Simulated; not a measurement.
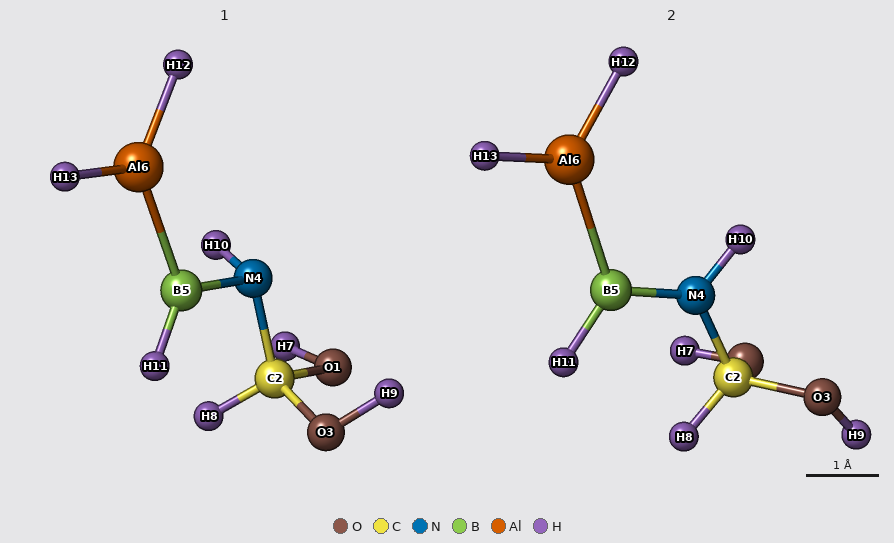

Two geometries of CH$_{7}$AlBNO$_{2}$, drawn at one scale. One is the start of a relaxation, the other its converged end. Style: ball-and-stick. Shown from a free direction.

Method: RHF/def2-SVP. Settings: no spin polarisation; force threshold 0.02 eV/Å; at most 50 steps.

Which of the two is the end point?

Answer. Structure 2 is the relaxed one. The run was meant to prepare an end point of a later path (hydrogen shift) calculation, from a guessed geometry; whether the relaxed structure still is that end point isn't judged here. The largest move after the best rigid fit is that of H10, 1.45 Å. Largest moves by element: H 1.45 Å, O 0.89 Å, N 0.41 Å, Al 0.28 Å, B 0.27 Å, C 0.24 Å. Some distances before and after: N4–B5 1.565 → 1.397 Å, O3–H9 1.057 → 0.946 Å, C2–N4 1.521 → 1.428 Å, B5–Al6 2.086 → 2.169 Å. Bond angles that change, for instance: C2–N4–B5 106.7° → 127.1°, B5–N4–H10 104.9° → 121.4°, N4–B5–H11 124.2° → 115.6°. Among other motions, groups turn about C2–O3 by about 100°. The energy falls by 202.4 kJ/mol in 29 accepted moves (34 points after the start). The largest force component goes from 5.8 to 0.0055 eV/Å. The line search rejected the trial steps at points 10, 15, 21, 23, 33 of the run, counted from 0. The run took 3.4 min on 2 threads of AMD EPYC 7B13 (Zen 3), on a shared host, peak memory 0.29 GiB.

Limits of the set-up: Hartree-Fock leaves out electron correlation.
